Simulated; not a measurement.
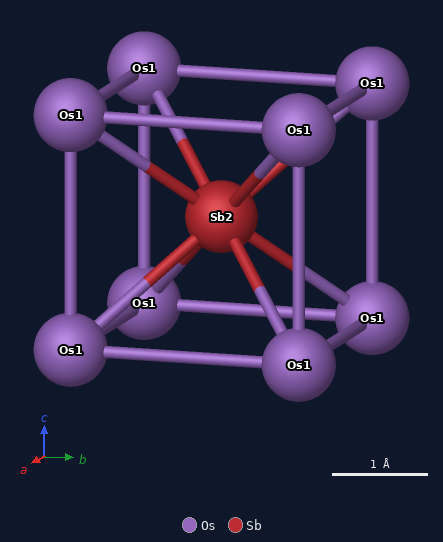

Fig. 1: The structure (ball-and-stick view of the cell of the calculation, seen slightly off an axis; atoms are numbered from 1 in the order of the input). An atom can appear more than once, as a periodic image.

# Single-point calculation, with input and output: SbOs

SbOs (Pm-3m, 2 atoms in the cell), set up with DFT, PBE, all-electron LAPW.

## Input file
```yaml
crystal:
  lattice:
    - [2.5227264416, 0.0, 0.0]
    - [0.0, 2.5227264416, 0.0]
    - [0.0, 0.0, 2.5227264416]
  atoms:
    - { symbol: Os, position: [0.0, 0.0, 0.0] }
    - { symbol: Sb, position: [0.5, 0.5, 0.5] }
kpoints:
  mp_grid: { grid: [12, 12, 12] }
  band_path:
    path:
      - [0.0, 0.0, 0.0]
      - [0.0, 0.5, 0.0]
      - [0.5, 0.5, 0.0]
      - [0.0, 0.0, 0.0]
      - [0.5, 0.5, 0.5]
      - [0.0, 0.5, 0.0]
      - [0.5, 0.5, 0.5]
      - [0.5, 0.5, 0.0]
    npoints: 8
scf:
  occupations: { method: fixed }
  max_iter: 100
hamiltonian:
  xc: pbe
  pseudopotentials: { kind: all_electron, lapw: { basis_error: 0.001 } }
output:
  forces: true
  stress: true
  eigenvalues: true
  populations: true
```

Hardware: 1 thread of Arm Neoverse V2, 112 GiB of memory available, shared host.

Run as:
```bash
dft run input.yaml --threads 1 --pin off --max-ram 2048MiB --backend cpu --events-out ev --progress --plain --runs-dir out
```

## Output
```
Error: inconsistent input (scf.occupations.method, magnetization): a σ = 0 step fill (method: fixed, or a smearing width below the step floor) cannot realise an odd electron count (81) without a locked total moment — the per-k integer fill puts the same N_el/2 bands in each spin channel; set magnetization.spin_polarized: true with magnetization.spin_locking.lock_magnetization: hard and an odd magnetization.initial_magnetization (the unpaired electron then fills one channel), or use a smearing method with a finite width, such as fermi_dirac
```

## What the run reported

```json
{"quantity": "outcome", "value": "refused by the program"}
{"quantity": "space group (tolerance 0.01 Å)", "value": "Pm-3m (221)"}
```

This input holds a deliberate fault: fixed occupations whatever the gap (`scf.occupations`). Fixed occupations are valid only where a gap stays open. The program refused the input: “inconsistent input (scf.occupations.method, magnetization): a σ = 0 step fill (method: fixed, or a smearing width below the step floor) cannot realise an odd electron count (81) without a locked total moment — the per-k integer fill puts the same N_el/2 bands in each spin channel …”

Time and hardware: the run behind this (2 atoms in its input) lasted 0.37 s of wall time on one thread of Arm Neoverse V2. The machine was shared, and the program was a development build.
